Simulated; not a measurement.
# FGe₂H₅O: what the fields show

Input

```
crystal:
  periodic: [false, false, false]
  atoms:
    - { symbol: Ge, position_ang: [0.0, 0.0, 0.0] }
    - { symbol: Ge, position_ang: [0.0, 0.0, 2.4] }
    - { symbol: H, position_ang: [-1.3958, -0.4318, 2.9174] }
    - { symbol: H, position_ang: [1.0719, -0.9929, 2.9174] }
    - { symbol: H, position_ang: [0.324, 1.4247, 2.9174] }
    - { symbol: H, position_ang: [1.4616, 0.0, -0.5162] }
    - { symbol: O, position_ang: [-0.8337, 1.4443, -0.5894] }
    - { symbol: H, position_ang: [-1.7915, 1.2136, -0.8118] }
    - { symbol: F, position_ang: [-0.7913, -1.3709, -0.5594] }
basis:
  gaussian: { orbitals: def2-SVP }
hamiltonian:
  xc: pbe0
  dispersion: d4
relax:
  f_tol: 0.02
  max_steps: 40
output:
  orbitals: {}
```

Launched as:

```sh
dft run input.yaml --threads 2 --pin off --max-ram 3072MiB --backend cpu --events-out ev --progress --plain --runs-dir out
```

The fields are those of the run's last geometry, not of the input's.

Computed with RKS PBE0-D4/def2-SVP.

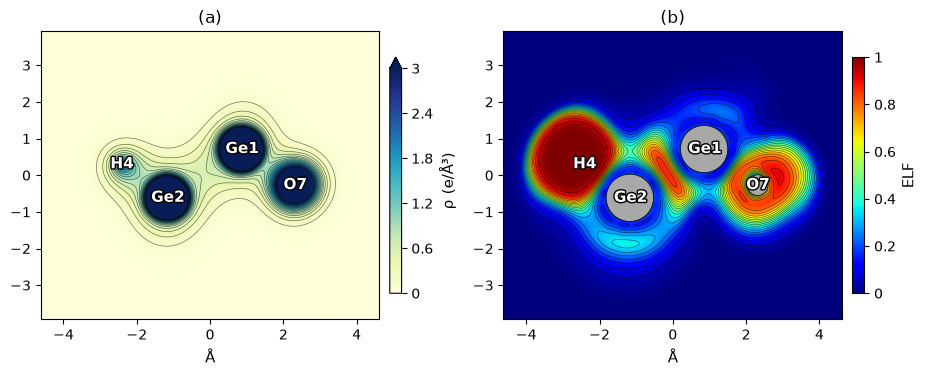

Figure 1. (a) total electron density; (b) ELF on the plane of atoms Ge1, Ge2 and H4. Grey discs cover the atomic cores in the ELF map.

Read the bonding off the picture.

Answer.
- Atoms in the plane: Ge, H and O.
- Ge–O (1.77 Å): the density is about 0.98 e/Å³ at the midpoint; the ELF peaks at about 0.85 in the valence shell of O, 0.6 Å from its nucleus, and is about 0.35 at the midpoint.
- Ge–Ge (2.42 Å): the density is about 0.59 e/Å³ at the midpoint; the ELF peaks at about 0.85 between the atoms; a covalent bond.
- Ge–H (1.54 Å): ρ is about 1 e/Å³ halfway; the ELF climbs to about 1 towards the hydrogen.
- The ELF also peaks beside O7, away from the bonds: lone-pair regions.

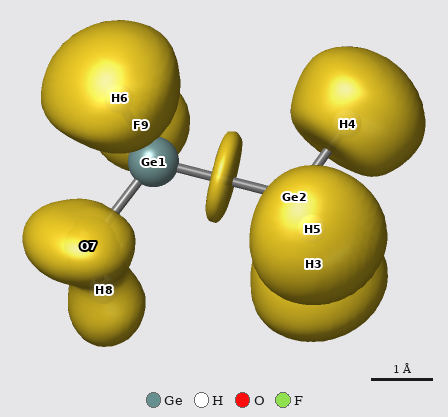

Figure 2. Isosurface of the electron localisation function at 0.75 (yellow), seen across its widest extent. Only the valence region is drawn (cores and ρ < 0.01 e/Å³ removed).

Identify the bonds, lone pairs and shells in this picture.

Answer. At this value the surface marks out one region between bonded Ge–Ge atoms (shared pairs), four regions around hydrogen nuclei, one region wrapped around F (its valence shell) and one joined region spread over several atoms (H, O), in which their bonds and any lone pairs are merged. Along the contacts the grid gives the following. Ge–F (1.75 Å): the ELF peaks at about 0.80 in the valence shell of F, 0.5 Å from its nucleus, and is about 0.20 at the midpoint.

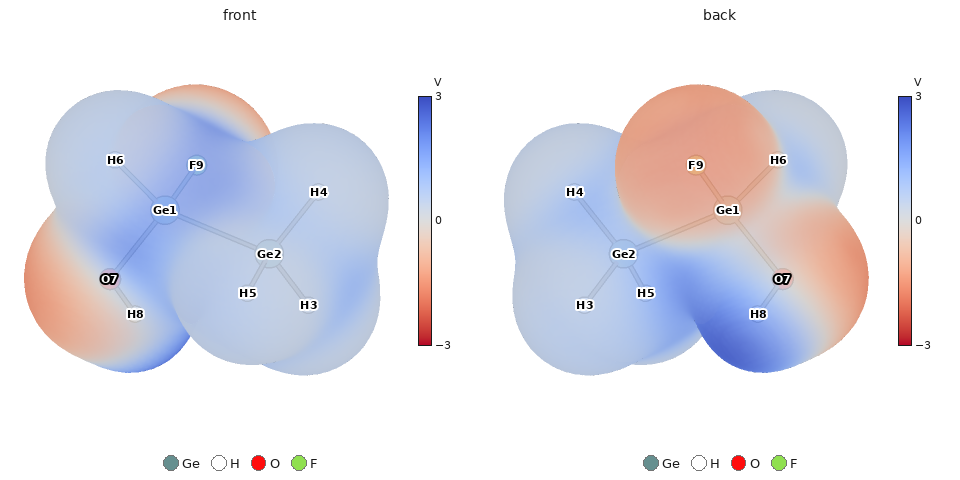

Figure 3. The electrostatic potential painted on the density surface at 0.002 e/bohr³, seen from the front and from behind; the colour scale runs from red (negative) to blue (positive).

Describe the electrostatic potential map.

Answer. The most negative region (about −1.5 V) lies over O7, the most positive (about +2.6 V) over H8. O7 is a likely acceptor of a hydrogen bond.

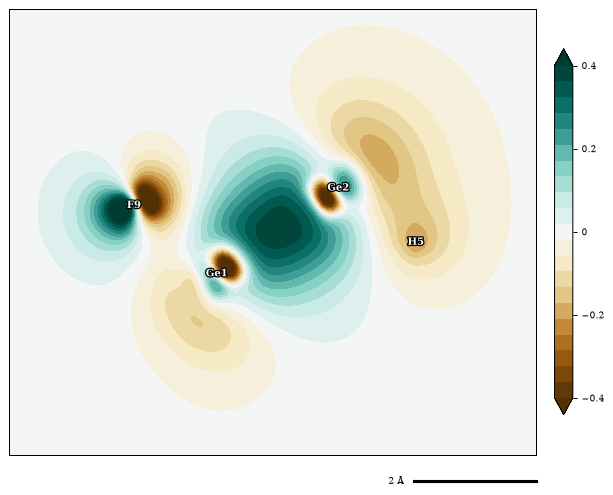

Figure 4. The HOMO on the plane of atoms Ge2, Ge1 and F9 (values in Å⁻³ᐟ²; the overall sign is arbitrary).

Where does this orbital lie, and at what energy?

Answer. By Hirshfeld shares it lies mainly on Ge2 (about 30 %), Ge1 (about 25 %), O7 (about 20 %), H6 (about 10 %) and F9 (about 10 %). Its energy is −8.16 eV.

Timing: the PBE0-D4/def2-SVP relaxation behind this (9 atoms in its input) took 40 s of wall time on 2 threads of Arm Neoverse V2, with a peak memory of 0.31 GiB. The host was shared, and the program was a development build.
